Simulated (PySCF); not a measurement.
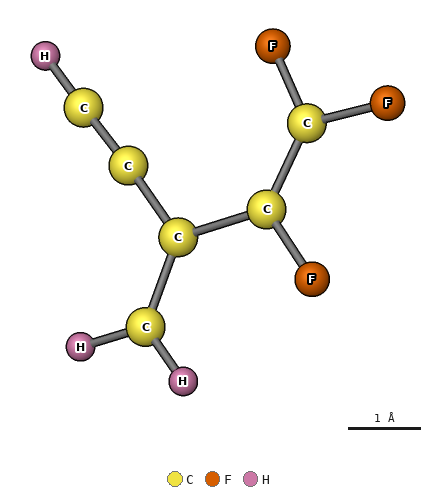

Fig. 1: The structure as given in the input (ball-and-stick view, seen at a tilt).

C$_{6}$H$_{3}$F$_{3}$: excited-state calculation

- system: C$_{6}$H$_{3}$F$_{3}$
- method: TDDFT PBE0/def2-SVPD, vertical, gas phase, core orbitals frozen in the response (PySCF 2.14.0)

The geometry comes from this level: GFN2-xTB. It belongs to a series of runs on one base structure; here: PBE0/def2-SVPD; 1 states.

### Input file
```
{"job": {"kind": "uv", "xc": "PBE0", "basis": "def2-SVPD", "nstates": 1, "ntriplets": 5, "tda": false}, "charge": 0, "multiplicity": 1}
C     -2.016787     1.359021     0.471102
C     -1.206019     0.508173     0.231217
C     -0.294716    -0.541837    -0.053595
C     -0.713758    -1.804793    -0.205556
C      1.117517    -0.191274    -0.173596
F      1.957596    -1.211527    -0.444630
C      1.669106     1.018581    -0.045419
F      1.011754     2.136535     0.219369
F      2.966147     1.263337    -0.169233
H     -2.708690     2.118839     0.681591
H     -1.755894    -2.053202    -0.115254
H     -0.025058    -2.602538    -0.422022
```

The first line tells a small driver script what to run in PySCF; the rest is the geometry in Å.

Machine: 1 CPU thread, shared host.

Launch command:
```bash
OMP_NUM_THREADS=1 python <driver script> task.json out
```

### Log
```
coarse grid: 11640 points
cycle   1  E = -528.7126435041  dE =  1.527e+00  |g| = 7.643e-01  |ddm| = 1.348e+01
cycle   2  E = -528.5365961410  dE =  1.760e-01  |g| = 1.219e+00  |ddm| = 3.505e+00
cycle   3  E = -528.8266393361  dE = -2.900e-01  |g| = 1.363e-01  |ddm| = 1.847e+00
cycle   4  E = -528.8301251122  dE = -3.486e-03  |g| = 7.769e-02  |ddm| = 4.957e-01
cycle   5  E = -528.8316316482  dE = -1.507e-03  |g| = 1.889e-02  |ddm| = 1.707e-01
cycle   6  E = -528.8317040199  dE = -7.237e-05  |g| = 4.320e-03  |ddm| = 5.049e-02
cycle   7  E = -528.8317087551  dE = -4.735e-06  |g| = 1.077e-03  |ddm| = 1.286e-02
final grid: 118176 points
cycle   8  E = -528.9061254850  dE = -3.524e-05  |g| = 6.525e-03  |ddm| = 1.621e-01
cycle   9  E = -528.9061192773  dE =  6.208e-06  |g| = 9.143e-03  |ddm| = 3.583e-02
cycle  10  E = -528.9061344012  dE = -1.512e-05  |g| = 9.332e-04  |ddm| = 1.385e-02
cycle  11  E = -528.9061345758  dE = -1.746e-07  |g| = 2.280e-04  |ddm| = 2.640e-03
cycle  12  E = -528.9061345828  dE = -6.994e-09  |g| = 1.513e-04  |ddm| = 6.121e-04
cycle  13  E = -528.9061345883  dE = -5.492e-09  |g| = 4.006e-05  |ddm| = 3.562e-04
cycle  14  E = -528.9061345886  dE = -3.470e-10  |g| = 1.529e-05  |ddm| = 9.613e-05
```

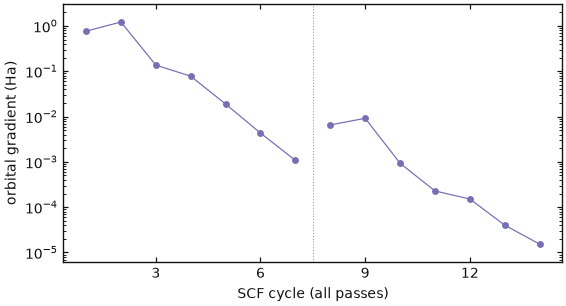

Fig. 2: Convergence of the self-consistent field: orbital gradient against the SCF cycle. The dotted line marks the change from a coarse to the final integration grid. The first 7 cycles use a coarse grid, the final grid takes over at cycle 8, and the field converges after 14 cycles in all.

```
converged SCF energy = -528.9061345886

Static polarisability (au): isotropic 76.234, principal 44.000 84.574 100.127

Singlet excitations
state   eV       nm        f      main configurations
  1   5.1977    238.5   0.36416   H->L 0.94

Triplet excitations (Tamm-Dancoff, eV): 2.8602 4.2283 4.9591 5.4975 5.7342
```

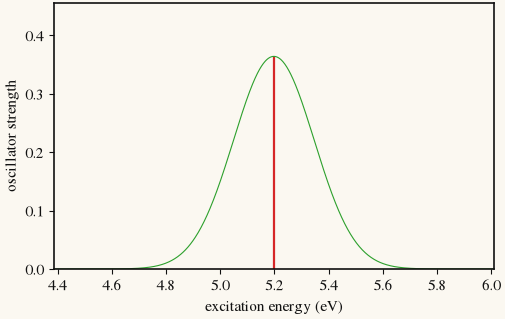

Fig. 3: Computed excitations as sticks (degenerate states added up, dark ones marked on the axis), with a Gaussian envelope of 0.35 eV full width at half maximum, scaled to the tallest. Of the 1 states the lowest lies at 5.20 eV (f = 0.364); the strongest line is at 5.20 eV, or 239 nm (f = 0.364).

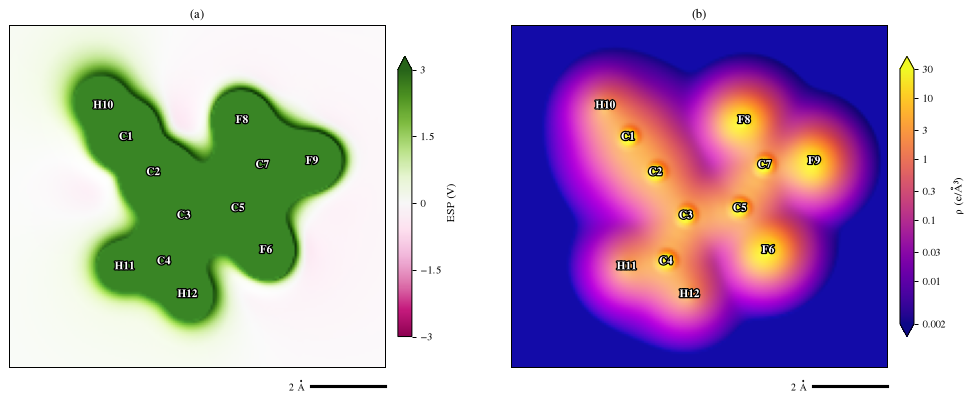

Fig. 4: (a) electrostatic potential; (b) total electron density on the molecular plane. Atoms in the plane: C, F and H. C–H (1.05 Å): ρ at the midpoint is about 2.1 e/Å³.

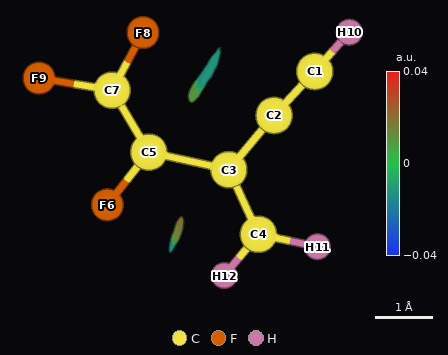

Fig. 5: Non-covalent interaction (NCI) plot: the surface where the reduced density gradient is 0.5, for densities under 0.05 a.u., coloured by sign(λ₂)ρ; seen at an oblique angle.

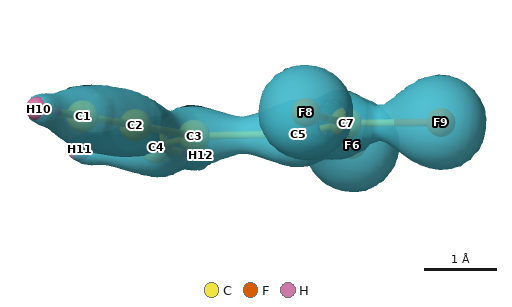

Fig. 6: Isosurface of the total electron density at 1.5 e/Å³ (cyan), seen from the side. At this value the surface is in one piece. On the grid the lowest density along these lines, outside the cores, is 2.7 e/Å³ (C–C, 1.20 Å), 1.9 e/Å³ (C–F, 1.32 Å), 2 e/Å³ (C–H, 1.05 Å) and 2.3 e/Å³ (C–C, 1.34 Å).

### Summary

| quantity | value |
| --- | --- |
| outcome | converged |
| total energy | −528.906135 hartree |
| HOMO | −7.09 eV |
| LUMO | −1.69 eV |
| dipole moment | 1.61 D |
| mean polarisability | 76.23 a.u. |
| lowest singlet excitation | 5.20 eV |
| wall time | 43 s |
| peak memory | 0.84 GiB |

Settings noted for this run: PBE0/def2-SVPD; 1 states.

Hardware used: one thread of Intel Xeon Platinum 8259CL. The machine was shared with other jobs.
